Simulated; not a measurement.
Geometry relaxation, with input and output: C₃H₃Cl₃ (part 1 of 2)

C₃H₃Cl₃, SMILES C#C.ClC(Cl)Cl, computed with RKS PBE0-D4/def2-TZVPP.

Figures and captions count atoms from 1; the log counts them from 0 in places.

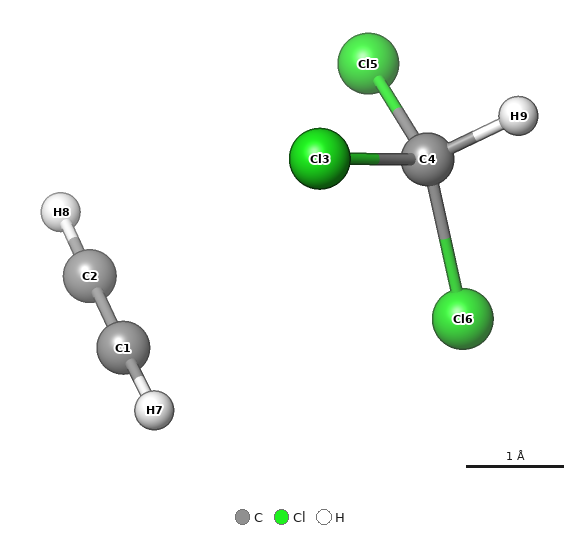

Figure 1. The structure as given in the input (ball-and-stick view, seen at a tilt; atoms are numbered from 1 in the order of the input). Bond lengths as drawn: C–C 1.22 Å, C–Cl 1.78 Å and C–H 1.08 to 1.10 Å.

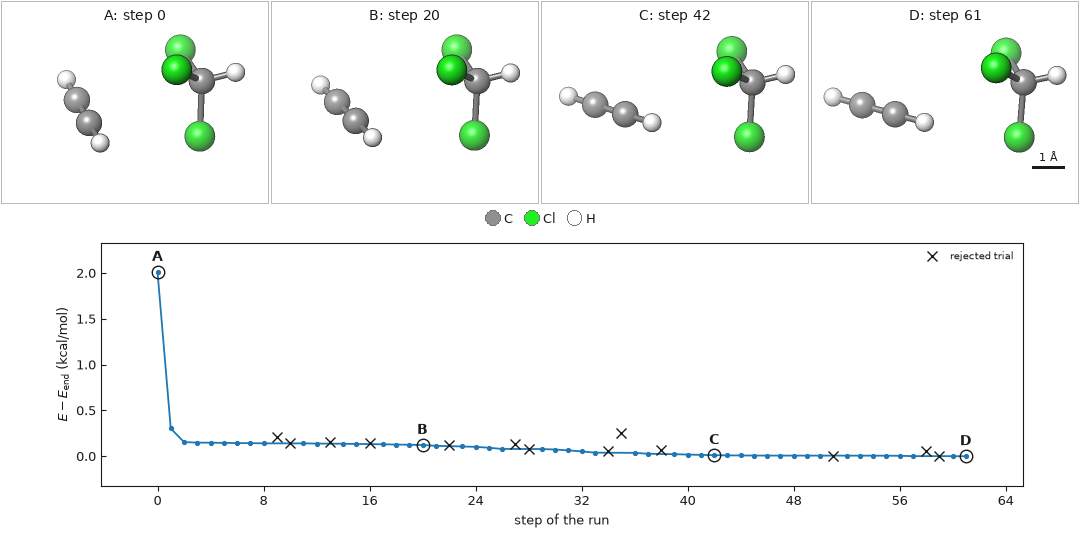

Figure 2. Frames of the relaxation (ball-and-stick view, seen at a tilt) above the curves, on which the letters mark them (the first geometry is step 0 here and step 1 in the log).

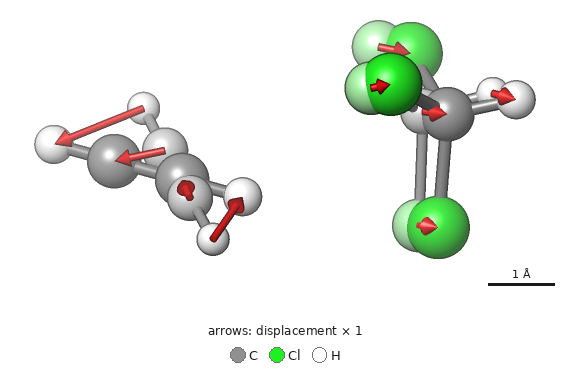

Figure 3. Start (faint) and end (solid) with the displacements as red arrows, at true length (ball-and-stick view, seen at a tilt). The two geometries are laid on each other by the best rigid fit. The atom that moves furthest after the best rigid fit is H8 (1.51 Å). By element the largest moves are H 1.51 Å, C 0.80 Å, Cl 0.52 Å. Distances before and after: C4–Cl5 1.782 → 1.756 Å, C1–C2 1.220 → 1.197 Å, C4–H9 1.103 → 1.084 Å, C1–H7 1.081 → 1.065 Å. After 61 geometry steps the energy has fallen by 2.01 kcal/mol. The largest force component goes from 1.3 to 0.0012 eV/Å. The line search rejected the trial steps at points 9, 10, 13, 16, 22, 27, 28, 34 and more (counted from 0) and went back. (Atoms are counted from 1 in the order of the input.)

These pictures come from the run below.

### The input
```yaml
crystal:
  periodic: [false, false, false]
  atoms:
    - { symbol: C, position_ang: [-2.00377807, 0.6953668, -1.65909654] }
    - { symbol: C, position_ang: [-1.48471152, 0.03109699, -2.54089043] }
    - { symbol: Cl, position_ang: [0.64132019, 1.62304973, 0.52856005] }
    - { symbol: C, position_ang: [0.68514187, -0.12128436, 0.90084393] }
    - { symbol: Cl, position_ang: [1.32694271, -1.0666291, -0.46671056] }
    - { symbol: Cl, position_ang: [-0.91554847, -0.71833767, 1.41619437] }
    - { symbol: H, position_ang: [-2.45196352, 1.2802559, -0.86758592] }
    - { symbol: H, position_ang: [-1.01824748, -0.56000986, -3.31779807] }
    - { symbol: H, position_ang: [1.37561429, -0.25869845, 1.75005318] }
basis:
  gaussian: { orbitals: def2-TZVPP }
hamiltonian:
  xc: pbe0
  dispersion: d4
relax:
  f_tol: 0.002
  max_steps: 150
```

Command:
```bash
dft run input.yaml --threads 4 --pin off --max-ram 10240MiB --backend cpu --events-out ev --progress --plain --runs-dir out
```

### What the program printed
```
The last accepted step is kept in [file] (removed where the run ends without a failure and the disk answers)
Engine: dft, x86_64-unknown-linux-gnu
Functional definition: PBE0
  parameter a = 0.25
  parameter kappa = 0.804
  parameter beta = 0.06672455060314922
  exchange = (1 - a)*pbe_x(kappa = kappa, mu = beta*pi^2/3) + a*exact_x
  correlation = pbe_c(beta = beta)
1692 factors; their error is unknown
mean field evaluation 1: about -40706.8574 eV, gradient 4.2e1 eV
mean field evaluation 2: about -40706.7562 eV, gradient 4.1e1 eV
mean field evaluation 4: about -40711.0235 eV, gradient 3.6e0 eV
mean field evaluation 8: about -40711.0514 eV, gradient 1.0e-1 eV
mean field evaluation 16: about -40711.1493 eV, gradient 2.9e-4 eV
mean field -40711.14926620 eV, -1496.1071405246 hartree, gradient 3.9e-5 eV, S^2 0.000000; 0 other end points of the search recorded, 0 dependent functions left out
the calculation of the forces begins
reference -40711.14929744 eV, -1496.1071416729 hartree; 36, 36 occupied and 225, 225 virtual orbitals, 1692 factors
relax step   1: F+E_penalty+E_count = -40711.37687401 eV  Δ(F+E_penalty+E_count) = +0.000e0 eV  max|allowed force component| = 1.260e0 eV/Å  Δτ_max = 0.0000 Å  (30 SCF iters, accepted)
these checks for a lower state are left out or cut short: starts, cluster_reference, orbital_swaps, neighbouring_geometries, increment
1692 factors; their error is unknown
mean field -40711.23785427 eV, -1496.1103960763 hartree, gradient 7.0e-6 eV, S^2 0.000000; 0 other end points of the search recorded, 0 dependent functions left out
[... from here on the field's lines of each further geometry are left out, up to the last ...]
relax step   2: F+E_penalty+E_count = -40711.45096470 eV  Δ(F+E_penalty+E_count) = -7.409e-2 eV  max|allowed force component| = 3.021e-1 eV/Å  Δτ_max = 0.1949 Å  (33 SCF iters, accepted)
relax step   3: F+E_penalty+E_count = -40711.45741037 eV  Δ(F+E_penalty+E_count) = -6.446e-3 eV  max|allowed force component| = 9.085e-2 eV/Å  Δτ_max = 0.0383 Å  (33 SCF iters, accepted)
relax step   4: F+E_penalty+E_count = -40711.45766155 eV  Δ(F+E_penalty+E_count) = -2.512e-4 eV  max|allowed force component| = 1.299e-2 eV/Å  Δτ_max = 0.0114 Å  (34 SCF iters, accepted)
relax step   5: F+E_penalty+E_count = -40711.45770341 eV  Δ(F+E_penalty+E_count) = -4.186e-5 eV  max|allowed force component| = 9.869e-3 eV/Å  Δτ_max = 0.0103 Å  (34 SCF iters, accepted)
relax step   6: F+E_penalty+E_count = -40711.45778339 eV  Δ(F+E_penalty+E_count) = -7.998e-5 eV  max|allowed force component| = 5.498e-2 eV/Å  Δτ_max = 0.0720 Å  (32 SCF iters, accepted)
relax step   7: F+E_penalty+E_count = -40711.45787996 eV  Δ(F+E_penalty+E_count) = -9.658e-5 eV  max|allowed force component| = 2.188e-2 eV/Å  Δτ_max = 0.0040 Å  (35 SCF iters, accepted)
relax step   8: F+E_penalty+E_count = -40711.45790677 eV  Δ(F+E_penalty+E_count) = -2.681e-5 eV  max|allowed force component| = 3.505e-2 eV/Å  Δτ_max = 0.0140 Å  (34 SCF iters, accepted)
relax step   9: F+E_penalty+E_count = -40711.45800868 eV  Δ(F+E_penalty+E_count) = -1.019e-4 eV  max|allowed force component| = 1.116e-2 eV/Å  Δτ_max = 0.0324 Å  (33 SCF iters, accepted)
relax step  10: F+E_penalty+E_count = -40711.45498364 eV  Δ(F+E_penalty+E_count) = +3.025e-3 eV  max|allowed force component| = 4.277e-1 eV/Å  Δτ_max = 0.1957 Å  (38 SCF iters, rejected (line search))
relax step  11: F+E_penalty+E_count = -40711.45799804 eV  Δ(F+E_penalty+E_count) = +1.064e-5 eV  max|allowed force component| = 4.241e-2 eV/Å  Δτ_max = 0.0105 Å  (33 SCF iters, rejected (line search))
relax step  12: F+E_penalty+E_count = -40711.45802628 eV  Δ(F+E_penalty+E_count) = -1.760e-5 eV  max|allowed force component| = 1.404e-3 eV/Å  Δτ_max = 0.0051 Å  (33 SCF iters, accepted)
relax step  13: F+E_penalty+E_count = -40711.45810780 eV  Δ(F+E_penalty+E_count) = -8.152e-5 eV  max|allowed force component| = 2.144e-2 eV/Å  Δτ_max = 0.0375 Å  (33 SCF iters, accepted)
relax step  14: F+E_penalty+E_count = -40711.45717923 eV  Δ(F+E_penalty+E_count) = +9.286e-4 eV  max|allowed force component| = 2.262e-1 eV/Å  Δτ_max = 0.1463 Å  (31 SCF iters, rejected (line search))
relax step  15: F+E_penalty+E_count = -40711.45819551 eV  Δ(F+E_penalty+E_count) = -8.771e-5 eV  max|allowed force component| = 2.599e-2 eV/Å  Δτ_max = 0.0328 Å  (33 SCF iters, accepted)
relax step  16: F+E_penalty+E_count = -40711.45829262 eV  Δ(F+E_penalty+E_count) = -9.711e-5 eV  max|allowed force component| = 1.460e-2 eV/Å  Δτ_max = 0.0332 Å  (33 SCF iters, accepted)
relax step  17: F+E_penalty+E_count = -40711.45802753 eV  Δ(F+E_penalty+E_count) = +2.651e-4 eV  max|allowed force component| = 1.503e-1 eV/Å  Δτ_max = 0.1095 Å  (32 SCF iters, rejected (line search))
relax step  18: F+E_penalty+E_count = -40711.45844087 eV  Δ(F+E_penalty+E_count) = -1.483e-4 eV  max|allowed force component| = 1.193e-2 eV/Å  Δτ_max = 0.0428 Å  (32 SCF iters, accepted)
relax step  19: F+E_penalty+E_count = -40711.45858869 eV  Δ(F+E_penalty+E_count) = -1.478e-4 eV  max|allowed force component| = 4.119e-2 eV/Å  Δτ_max = 0.0549 Å  (32 SCF iters, accepted)
relax step  20: F+E_penalty+E_count = -40711.45866281 eV  Δ(F+E_penalty+E_count) = -7.413e-5 eV  max|allowed force component| = 8.432e-2 eV/Å  Δτ_max = 0.0425 Å  (32 SCF iters, accepted)
relax step  21: F+E_penalty+E_count = -40711.45879669 eV  Δ(F+E_penalty+E_count) = -1.339e-4 eV  max|allowed force component| = 7.676e-2 eV/Å  Δτ_max = 0.0220 Å  (33 SCF iters, accepted)
relax step  22: F+E_penalty+E_count = -40711.45917687 eV  Δ(F+E_penalty+E_count) = -3.802e-4 eV  max|allowed force component| = 7.418e-2 eV/Å  Δτ_max = 0.0892 Å  (32 SCF iters, accepted)
relax step  23: F+E_penalty+E_count = -40711.45864999 eV  Δ(F+E_penalty+E_count) = +5.269e-4 eV  max|allowed force component| = 3.103e-1 eV/Å  Δτ_max = 0.1219 Å  (31 SCF iters, rejected (line search))
relax step  24: F+E_penalty+E_count = -40711.45947988 eV  Δ(F+E_penalty+E_count) = -3.030e-4 eV  max|allowed force component| = 8.274e-2 eV/Å  Δτ_max = 0.0595 Å  (32 SCF iters, accepted)
relax step  25: F+E_penalty+E_count = -40711.45966894 eV  Δ(F+E_penalty+E_count) = -1.891e-4 eV  max|allowed force component| = 1.953e-1 eV/Å  Δτ_max = 0.0837 Å  (32 SCF iters, accepted)
relax step  26: F+E_penalty+E_count = -40711.46008481 eV  Δ(F+E_penalty+E_count) = -4.159e-4 eV  max|allowed force component| = 1.922e-1 eV/Å  Δτ_max = 0.0260 Å  (33 SCF iters, accepted)
relax step  27: F+E_penalty+E_count = -40711.46066306 eV  Δ(F+E_penalty+E_count) = -5.783e-4 eV  max|allowed force component| = 7.361e-2 eV/Å  Δτ_max = 0.0596 Å  (32 SCF iters, accepted)
relax step  28: F+E_penalty+E_count = -40711.45844108 eV  Δ(F+E_penalty+E_count) = +2.222e-3 eV  max|allowed force component| = 3.288e-1 eV/Å  Δτ_max = 0.1954 Å  (38 SCF iters, rejected (line search))
relax step  29: F+E_penalty+E_count = -40711.46061234 eV  Δ(F+E_penalty+E_count) = +5.071e-5 eV  max|allowed force component| = 4.902e-2 eV/Å  Δτ_max = 0.0024 Å  (35 SCF iters, rejected (line search))
relax step  30: F+E_penalty+E_count = -40711.46070078 eV  Δ(F+E_penalty+E_count) = -3.772e-5 eV  max|allowed force component| = 2.252e-2 eV/Å  Δτ_max = 0.0012 Å  (35 SCF iters, accepted)
relax step  31: F+E_penalty+E_count = -40711.46093372 eV  Δ(F+E_penalty+E_count) = -2.329e-4 eV  max|allowed force component| = 2.179e-3 eV/Å  Δτ_max = 0.0304 Å  (33 SCF iters, accepted)
relax step  32: F+E_penalty+E_count = -40711.46133745 eV  Δ(F+E_penalty+E_count) = -4.037e-4 eV  max|allowed force component| = 1.112e-1 eV/Å  Δτ_max = 0.1099 Å  (32 SCF iters, accepted)
relax step  33: F+E_penalty+E_count = -40711.46181370 eV  Δ(F+E_penalty+E_count) = -4.762e-4 eV  max|allowed force component| = 6.807e-2 eV/Å  Δτ_max = 0.0377 Å  (32 SCF iters, accepted)
relax step  34: F+E_penalty+E_count = -40711.46240729 eV  Δ(F+E_penalty+E_count) = -5.936e-4 eV  max|allowed force component| = 3.870e-2 eV/Å  Δτ_max = 0.0661 Å  (32 SCF iters, accepted)
relax step  35: F+E_penalty+E_count = -40711.46153507 eV  Δ(F+E_penalty+E_count) = +8.722e-4 eV  max|allowed force component| = 3.446e-1 eV/Å  Δτ_max = 0.1600 Å  (31 SCF iters, rejected (line search))
relax step  36: F+E_penalty+E_count = -40711.45292596 eV  Δ(F+E_penalty+E_count) = +9.481e-3 eV  max|allowed force component| = 5.451e-1 eV/Å  Δτ_max = 0.0165 Å  (34 SCF iters, rejected (line search))
relax step  37: F+E_penalty+E_count = -40711.46251539 eV  Δ(F+E_penalty+E_count) = -1.081e-4 eV  max|allowed force component| = 1.197e-2 eV/Å  Δτ_max = 0.0082 Å  (34 SCF iters, accepted)
relax step  38: F+E_penalty+E_count = -40711.46292420 eV  Δ(F+E_penalty+E_count) = -4.088e-4 eV  max|allowed force component| = 2.337e-2 eV/Å  Δτ_max = 0.0719 Å  (32 SCF iters, accepted)
relax step  39: F+E_penalty+E_count = -40711.46127150 eV  Δ(F+E_penalty+E_count) = +1.653e-3 eV  max|allowed force component| = 3.682e-1 eV/Å  Δτ_max = 0.1472 Å  (31 SCF iters, rejected (line search))
relax step  40: F+E_penalty+E_count = -40711.46314449 eV  Δ(F+E_penalty+E_count) = -2.203e-4 eV  max|allowed force component| = 1.656e-2 eV/Å  Δτ_max = 0.0408 Å  (32 SCF iters, accepted)
relax step  41: F+E_penalty+E_count = -40711.46331405 eV  Δ(F+E_penalty+E_count) = -1.696e-4 eV  max|allowed force component| = 9.868e-2 eV/Å  Δτ_max = 0.0731 Å  (32 SCF iters, accepted)
relax step  42: F+E_penalty+E_count = -40711.46347249 eV  Δ(F+E_penalty+E_count) = -1.584e-4 eV  max|allowed force component| = 4.818e-2 eV/Å  Δτ_max = 0.0120 Å  (33 SCF iters, accepted)
relax step  43: F+E_penalty+E_count = -40711.46360854 eV  Δ(F+E_penalty+E_count) = -1.360e-4 eV  max|allowed force component| = 1.894e-2 eV/Å  Δτ_max = 0.0389 Å  (32 SCF iters, accepted)
relax step  44: F+E_penalty+E_count = -40711.46369296 eV  Δ(F+E_penalty+E_count) = -8.442e-5 eV  max|allowed force component| = 5.230e-2 eV/Å  Δτ_max = 0.0647 Å  (32 SCF iters, accepted)
relax step  45: F+E_penalty+E_count = -40711.46374610 eV  Δ(F+E_penalty+E_count) = -5.314e-5 eV  max|allowed force component| = 1.884e-2 eV/Å  Δτ_max = 0.0092 Å  (33 SCF iters, accepted)
relax step  46: F+E_penalty+E_count = -40711.46378050 eV  Δ(F+E_penalty+E_count) = -3.440e-5 eV  max|allowed force component| = 7.302e-3 eV/Å  Δτ_max = 0.0240 Å  (33 SCF iters, accepted)
relax step  47: F+E_penalty+E_count = -40711.46379754 eV  Δ(F+E_penalty+E_count) = -1.704e-5 eV  max|allowed force component| = 1.043e-2 eV/Å  Δτ_max = 0.0273 Å  (33 SCF iters, accepted)
relax step  48: F+E_penalty+E_count = -40711.46380387 eV  Δ(F+E_penalty+E_count) = -6.333e-6 eV  max|allowed force component| = 7.958e-3 eV/Å  Δτ_max = 0.0153 Å  (33 SCF iters, accepted)
relax step  49: F+E_penalty+E_count = -40711.46380723 eV  Δ(F+E_penalty+E_count) = -3.355e-6 eV  max|allowed force component| = 2.754e-3 eV/Å  Δτ_max = 0.0111 Å  (34 SCF iters, accepted)
```

Timing: the PBE0-D4/def2-TZVPP relaxation behind this (9 atoms in its input) took 1.9 min of wall time on 4 threads of AMD EPYC 9R45 (Zen 5), with a peak memory of 0.93 GiB. The host was shared with other jobs. The program was a development build.
